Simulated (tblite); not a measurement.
Geometry relaxation, with input and output: SiH₂Cl₂

System: SiH₂Cl₂ (dichlorosilane), SMILES Cl[SiH2]Cl.
Method: GFN2-xTB geometry optimisation, gas phase (tblite 0.8.0).

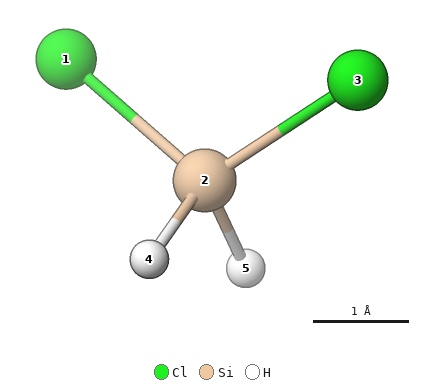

The starting structure (ball-and-stick view, seen at a tilt; atoms are numbered from 1 in the order of the input). Bond lengths as drawn: Cl–Si 2.05 to 2.10 Å and H–Si 1.46 to 1.47 Å.

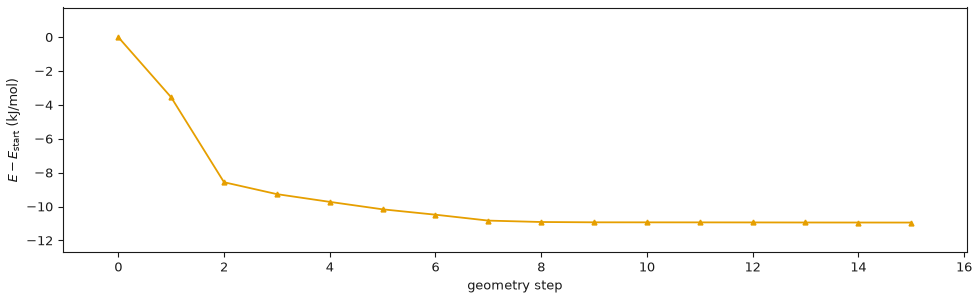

Progress of the relaxation, step by step (steps are counted from 0).

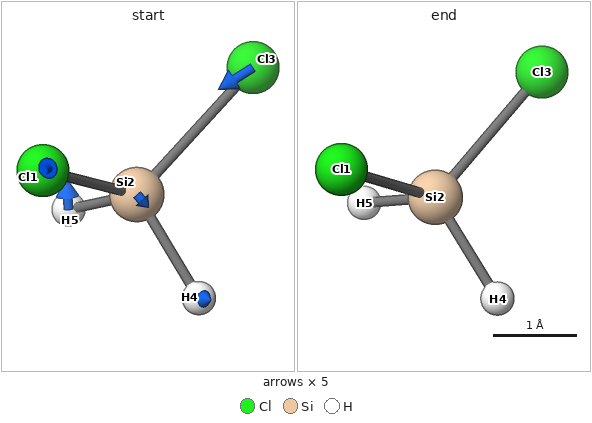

Before (left) and after (right) the relaxation, at one scale (ball-and-stick view, seen at a tilt). The blue arrows give the displacements, magnified 5 times. The atom that moves furthest after the best rigid fit is Cl3 (0.10 Å). Largest moves by element: Cl 0.10 Å, H 0.08 Å, Si 0.04 Å. Among the contacts that change: Si2–Cl3 2.102 → 2.009 Å, Cl1–Si2 2.053 → 2.010 Å, Si2–H4 1.474 → 1.455 Å. Among the angles that change: H4–Si2–H5 106.2° → 112.4°, Cl1–Si2–H5 111.7° → 108.6°. The energy falls by 10.9 kJ/mol in 15 geometry steps. The largest force component goes from 1.1 to 0.006 eV/Å. (Atoms are counted from 1 in the order of the input.)

The input and output of the run follow.

Input
```
{"job": {"kind": "relax", "xc": "GFN2-xTB", "basis": "xTB"}, "charge": 0, "multiplicity": 1}
Cl    -1.675300     1.083800    -0.033400
Si    -0.009300    -0.116100    -0.036900
Cl     1.756700     1.024500    -0.041400
H     -0.013500    -0.906900     1.207300
H     -0.041400    -1.079600    -1.130000
```

The first line tells a small driver script what to run in tblite; the rest is the geometry in Å.

Command:
```bash
OMP_NUM_THREADS=1 python <driver script> task.json out
```

The program's output
```
step      E/eV     max force
  0    -324.85717    1.241
  1    -324.89394    1.005
  2    -324.94591    0.702
  3    -324.95319    0.315
  4    -324.95792    0.187
  5    -324.96248    0.276
  6    -324.96577    0.280
  7    -324.96938    0.147
  8    -324.97024    0.054
  9    -324.97043    0.022
 10    -324.97045    0.018
 11    -324.97047    0.017
 12    -324.97050    0.020
 13    -324.97054    0.026
 14    -324.97056    0.018
 15    -324.97058    0.007
```

Trajectory as extended XYZ (Å, eV, eV/Å), 16 frames, from step=0 to step=15
```
5
Properties=species:S:1:pos:R:3:forces:R:3 step=0 energy=-324.85717
Cl   -1.6753    1.0838   -0.0334    0.6940  -0.3970  -0.0790
Si   -0.0093   -0.1161   -0.0369    0.3260   0.4260   0.4630
Cl    1.7567    1.0245   -0.0414   -1.0730  -0.6170  -0.0830
H    -0.0135   -0.9069    1.2073    0.0180   0.3050  -0.1670
H    -0.0414   -1.0796   -1.1300    0.0350   0.2830  -0.1340
5
Properties=species:S:1:pos:R:3:forces:R:3 step=1 energy=-324.89394
Cl   -1.6654    1.0781   -0.0345    0.5640  -0.3010  -0.0700
Si   -0.0047   -0.1100   -0.0303    0.2540   0.1980   0.2420
Cl    1.7413    1.0157   -0.0425   -0.8750  -0.4880  -0.0740
H    -0.0132   -0.9025    1.2049    0.0180   0.2390  -0.0710
H    -0.0409   -1.0756   -1.1320    0.0390   0.3510  -0.0270
5
Properties=species:S:1:pos:R:3:forces:R:3 step=2 energy=-324.94591
Cl   -1.6269    1.0575   -0.0392    0.0120   0.0760  -0.0480
Si    0.0128   -0.0955   -0.0128   -0.2650  -0.6050  -0.2390
Cl    1.6816    0.9823   -0.0475    0.1930   0.1850  -0.0660
H    -0.0120   -0.8861    1.1996    0.0140  -0.0120   0.2440
H    -0.0383   -1.0524   -1.1343    0.0460   0.3560   0.1080
5
Properties=species:S:1:pos:R:3:forces:R:3 step=3 energy=-324.95319
Cl   -1.6309    1.0605   -0.0393    0.0990   0.0080  -0.0500
Si    0.0079   -0.1035   -0.0171   -0.0860  -0.2960  -0.0640
Cl    1.6903    0.9880   -0.0477   -0.0640   0.0140  -0.0630
H    -0.0120   -0.8880    1.2028    0.0130   0.0180   0.1890
H    -0.0381   -1.0512   -1.1331    0.0380   0.2550  -0.0120
5
Properties=species:S:1:pos:R:3:forces:R:3 step=4 energy=-324.95792
Cl   -1.6273    1.0602   -0.0407    0.0790   0.0070  -0.0480
Si    0.0054   -0.1116   -0.0184   -0.0220  -0.1070   0.0780
Cl    1.6877    0.9879   -0.0495   -0.0960  -0.0190  -0.0590
H    -0.0116   -0.8870    1.2074    0.0110   0.0050   0.1740
H    -0.0370   -1.0438   -1.1332    0.0290   0.1140  -0.1450
5
Properties=species:S:1:pos:R:3:forces:R:3 step=5 energy=-324.96248
Cl   -1.6193    1.0588   -0.0437    0.0110   0.0300  -0.0390
Si    0.0028   -0.1224   -0.0167    0.0260   0.0600   0.1990
Cl    1.6796    0.9857   -0.0532   -0.0600  -0.0160  -0.0490
H    -0.0109   -0.8849    1.2164    0.0060  -0.0250   0.1600
H    -0.0350   -1.0315   -1.1371    0.0170  -0.0490  -0.2710
5
Properties=species:S:1:pos:R:3:forces:R:3 step=6 energy=-324.96577
Cl   -1.6130    1.0583   -0.0467   -0.0410   0.0460  -0.0280
Si    0.0011   -0.1302   -0.0124    0.0420   0.0980   0.1890
Cl    1.6724    0.9839   -0.0569   -0.0140  -0.0030  -0.0370
H    -0.0102   -0.8836    1.2260    0.0010  -0.0420   0.1370
H    -0.0331   -1.0227   -1.1443    0.0110  -0.0980  -0.2620
5
Properties=species:S:1:pos:R:3:forces:R:3 step=7 energy=-324.96938
Cl   -1.6062    1.0591   -0.0512   -0.0770   0.0420  -0.0080
Si   -0.0009   -0.1400   -0.0041    0.0470   0.0720   0.0770
Cl    1.6640    0.9822   -0.0625    0.0290   0.0030  -0.0160
H    -0.0093   -0.8832    1.2421   -0.0040  -0.0440   0.0740
H    -0.0303   -1.0124   -1.1587    0.0050  -0.0730  -0.1270
5
Properties=species:S:1:pos:R:3:forces:R:3 step=8 energy=-324.97024
Cl   -1.6066    1.0605   -0.0524   -0.0510   0.0170  -0.0010
Si   -0.0009   -0.1417   -0.0011    0.0310   0.0340   0.0120
Cl    1.6634    0.9824   -0.0642    0.0210  -0.0070  -0.0080
H    -0.0092   -0.8842    1.2479   -0.0050  -0.0230   0.0290
H    -0.0295   -1.0113   -1.1645    0.0050  -0.0210  -0.0320
5
Properties=species:S:1:pos:R:3:forces:R:3 step=9 energy=-324.97043
Cl   -1.6086    1.0614   -0.0524   -0.0220  -0.0010  -0.0010
Si   -0.0002   -0.1407   -0.0008    0.0120   0.0090  -0.0030
Cl    1.6649    0.9828   -0.0643    0.0080  -0.0120  -0.0080
H    -0.0093   -0.8851    1.2487   -0.0050  -0.0060   0.0060
H    -0.0295   -1.0126   -1.1656    0.0060   0.0100   0.0060
5
Properties=species:S:1:pos:R:3:forces:R:3 step=10 energy=-324.97045
Cl   -1.6095    1.0615   -0.0522   -0.0110  -0.0070  -0.0010
Si    0.0001   -0.1401   -0.0010    0.0030   0.0030   0.0000
Cl    1.6655    0.9828   -0.0642    0.0060  -0.0110  -0.0080
H    -0.0095   -0.8854    1.2484   -0.0040   0.0000   0.0000
H    -0.0295   -1.0130   -1.1653    0.0060   0.0150   0.0080
5
Properties=species:S:1:pos:R:3:forces:R:3 step=11 energy=-324.97047
Cl   -1.6102    1.0614   -0.0522   -0.0040  -0.0100  -0.0010
Si    0.0004   -0.1397   -0.0011   -0.0050   0.0010   0.0050
Cl    1.6660    0.9825   -0.0644    0.0070  -0.0090  -0.0080
H    -0.0096   -0.8856    1.2483   -0.0040   0.0030  -0.0030
H    -0.0294   -1.0130   -1.1650    0.0060   0.0150   0.0060
5
Properties=species:S:1:pos:R:3:forces:R:3 step=12 energy=-324.97050
Cl   -1.6114    1.0610   -0.0522    0.0060  -0.0140   0.0000
Si    0.0007   -0.1391   -0.0009   -0.0160   0.0000   0.0120
Cl    1.6668    0.9817   -0.0650    0.0080  -0.0050  -0.0060
H    -0.0100   -0.8857    1.2483   -0.0030   0.0070  -0.0070
H    -0.0289   -1.0121   -1.1646    0.0050   0.0110   0.0010
5
Properties=species:S:1:pos:R:3:forces:R:3 step=13 energy=-324.97054
Cl   -1.6126    1.0601   -0.0524    0.0120  -0.0150   0.0010
Si    0.0008   -0.1386   -0.0003   -0.0220   0.0010   0.0140
Cl    1.6676    0.9805   -0.0660    0.0090   0.0000  -0.0030
H    -0.0105   -0.8858    1.2487   -0.0020   0.0090  -0.0070
H    -0.0282   -1.0105   -1.1644    0.0030   0.0040  -0.0050
5
Properties=species:S:1:pos:R:3:forces:R:3 step=14 energy=-324.97056
Cl   -1.6134    1.0591   -0.0525    0.0100  -0.0100   0.0030
Si    0.0006   -0.1383    0.0005   -0.0160   0.0030   0.0080
Cl    1.6684    0.9793   -0.0671    0.0070   0.0020   0.0000
H    -0.0110   -0.8856    1.2492   -0.0020   0.0080  -0.0040
H    -0.0274   -1.0088   -1.1644    0.0010  -0.0020  -0.0070
5
Properties=species:S:1:pos:R:3:forces:R:3 step=15 energy=-324.97058
Cl   -1.6134    1.0586   -0.0526    0.0030  -0.0050   0.0030
Si    0.0002   -0.1383    0.0010   -0.0060   0.0020   0.0010
Cl    1.6687    0.9788   -0.0676    0.0040   0.0010   0.0020
H    -0.0112   -0.8854    1.2494   -0.0010   0.0050   0.0000
H    -0.0270   -1.0080   -1.1646    0.0000  -0.0030  -0.0060
```

Results in brief

| quantity | value |
| --- | --- |
| outcome | converged |
| total energy | −324.9706 eV |
| hardware | 1 CPU thread, shared host |
| peak memory | 0.19 GiB |

Time and hardware: the GFN2-xTB geometry optimisation behind this (5 atoms in its input) took 0.05 s of wall time on one thread of Arm Neoverse V2. The machine was shared with other jobs, which can slow a run.
